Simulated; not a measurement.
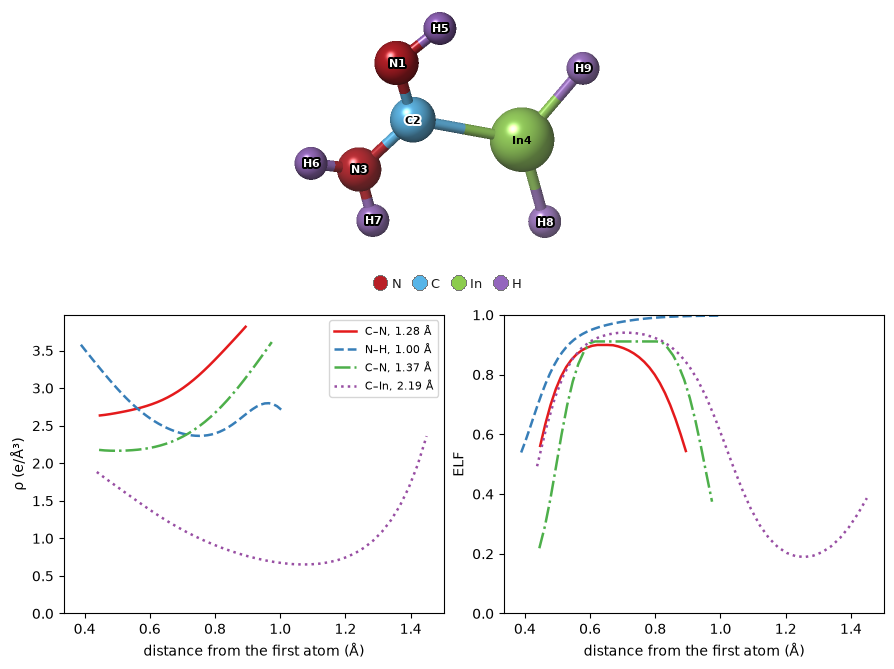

Figure 1: CH₅InN₂ (SMILES N=[C](N)[InH2]). Electron density and electron localisation function along straight lines between neighbouring atoms. The curves leave out the atomic cores. The structure is drawn too.

Geometry: PBE0-D4/def2-TZVP; core potentials replace the inner electrons of In.

All numbers below come from an electronic-structure code, RKS PBE0-D4/def2-TZVPP.

```json
{"atom": "N", "x (Å)": "-0.4666", "y (Å)": "1.4889", "z (Å)": "-0.7900"}
{"atom": "C", "x (Å)": "0.1230", "y (Å)": "0.4604", "z (Å)": "-0.3161"}
{"atom": "N", "x (Å)": "1.4499", "y (Å)": "0.2730", "z (Å)": "-0.5869"}
{"atom": "In", "x (Å)": "-0.8557", "y (Å)": "-0.9911", "z (Å)": "0.9948"}
{"atom": "H", "x (Å)": "-1.4288", "y (Å)": "1.5538", "z (Å)": "-0.4768"}
{"atom": "H", "x (Å)": "1.8588", "y (Å)": "0.8739", "z (Å)": "-1.2896"}
{"atom": "H", "x (Å)": "1.8575", "y (Å)": "-0.6366", "z (Å)": "-0.4769"}
{"atom": "H", "x (Å)": "-0.0836", "y (Å)": "-2.4639", "z (Å)": "1.4668"}
{"atom": "H", "x (Å)": "-2.4545", "y (Å)": "-0.5585", "z (Å)": "1.4749"}
```

### Compare the contacts.

C–N (1.28 Å): ρ is about 2.8 e/Å³ halfway; the ELF peaks at about 0.90 between the atoms, as expected for localised, covalent bonding.
N–H (1.00 Å): the density is about 3 e/Å³ at the midpoint; the ELF climbs to about 1 towards the hydrogen, as it does in any bond to H; an ordinary covalent bond to hydrogen.
C–N (1.37 Å): ρ is about 2.3 e/Å³ halfway; the ELF peaks at about 0.90 between the atoms, as expected for localised, covalent bonding.
C–In (2.19 Å): the density is about 0.65 e/Å³ at the midpoint; the ELF peaks at about 0.95 in the valence shell of C, 0.7 Å from its nucleus, and drops to about 0.20 between the two atoms.

The PBE0-D4/def2-TZVPP single point behind this (9 atoms in its input) took 4 s of wall time on 2 threads of Arm Neoverse V1. Command: `dft run in.yaml --threads 2 --pin off --events-out ev --progress --plain --max-ram 4352MiB`. The host was shared, so the time is rough. The program was a development build.
